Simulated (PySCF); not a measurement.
C8H13ClSi

The calculation's input:

```
{"job": {"kind": "nmr", "xc": "PBE0", "basis": "pcSseg-1"}, "charge": 0, "multiplicity": 1}
C     -0.648853    -3.298888     0.189392
C     -0.552932    -2.087412    -0.257368
C     -0.433733    -0.877292    -0.717379
C     -1.654829    -0.023366    -1.009207
C     -1.812018     1.006494     0.066087
C     -1.572907     2.293745    -0.101814
Si     1.282560    -0.113732    -0.969237
Cl     1.236486     1.029443    -2.648621
C      1.773460     1.001326     0.496394
C      1.693385     0.278035     1.836701
H     -0.692683    -4.148696    -0.473007
H     -0.692644    -3.513000     1.245355
H     -2.542755    -0.659016    -1.045022
H     -1.527801     0.464813    -1.976893
H     -2.109550     0.622472     1.033966
H     -1.266488     2.692210    -1.055587
H     -1.678708     3.003657     0.701656
H      2.263999    -1.180052    -1.182662
H      2.790006     1.372644     0.352190
H      1.125495     1.879636     0.529898
H      0.680377    -0.071517     2.021527
H      1.981027     0.940893     2.650646
H      2.354353    -0.585412     1.847450
```

Run with:

```sh
OMP_NUM_THREADS=1 python probes_run.py task.json out
```

Geometry: GFN2-xTB.

Computed with PySCF, PBE0/pcSseg-1, SCF density, gas phase, non-relativistic.

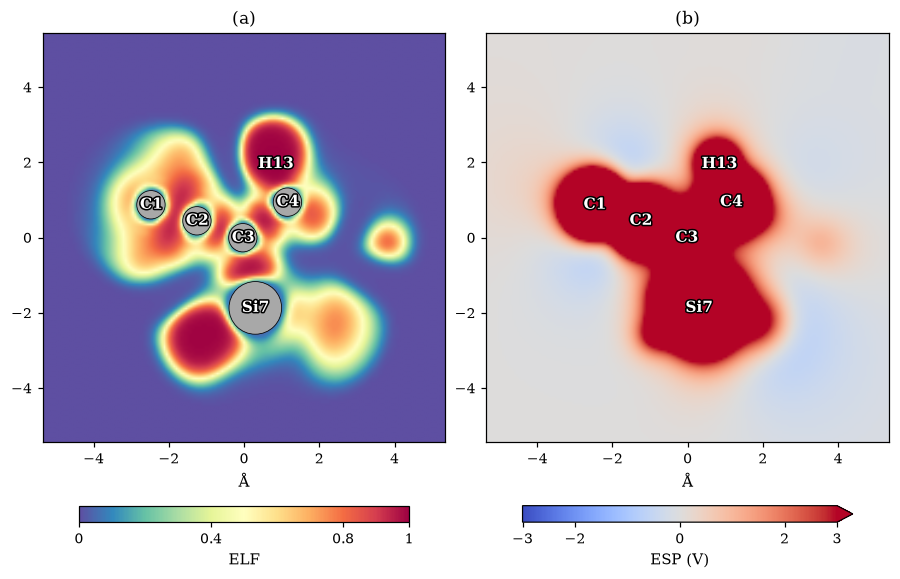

Figure 1. (a) ELF; (b) molecular electrostatic potential on the plane of atoms C2, C3 and Si7. Grey discs cover the atomic cores in the ELF map.

Describe what can be read from this map.

- Atoms in the plane: C, Si and H.
- C–C (1.29 Å): the ELF peaks at about 0.90 between the atoms: a multiple bond.
- C–Si (1.90 Å): the ELF peaks at about 0.95 between the atoms, as expected for localised, covalent bonding.
- C–H (1.09 Å): the ELF climbs to about 1 towards the hydrogen, as it does in any bond to H (an ordinary covalent bond to hydrogen).
- C–C (1.52 Å): the ELF peaks at about 0.95 between the atoms, as expected for a covalent bond.
- In this plane, outside the dense part of the molecule, the potential is most negative (−0.6 V) near Cl8, which lies off the plane.

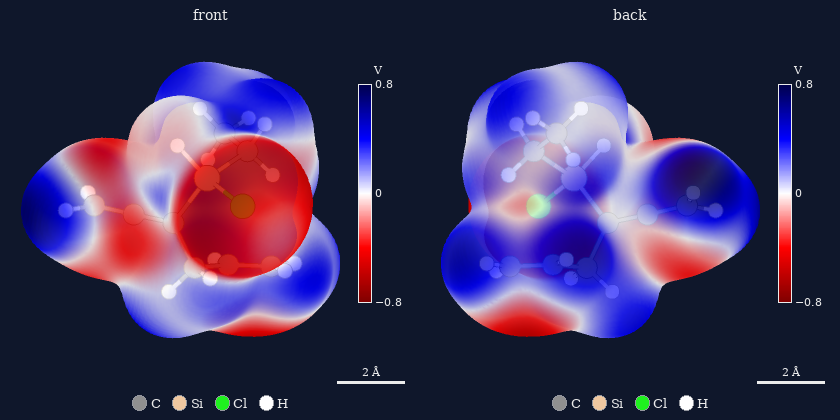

Figure 2. The molecular electrostatic potential painted on the density surface at 0.001 e/bohr³, seen from the front and from behind; red is negative and blue positive.

Which sites attract a positive test charge, and which a negative one?

A positive charge is drawn to the negative regions and a negative charge to the positive ones. The most negative region (about −0.6 V) lies over C6 and Cl8, the most positive (about +0.8 V) over H11 and H12.

What dipole moment does the calculation give?

Its dipole moment is 1.96 D.

The PBE0/pcSseg-1 NMR shielding run behind this (23 atoms in its input) took 2 min of wall time on one thread of Intel Xeon Platinum 8259CL, with a peak memory of 1.2 GiB. The host was shared, so the time is rough.
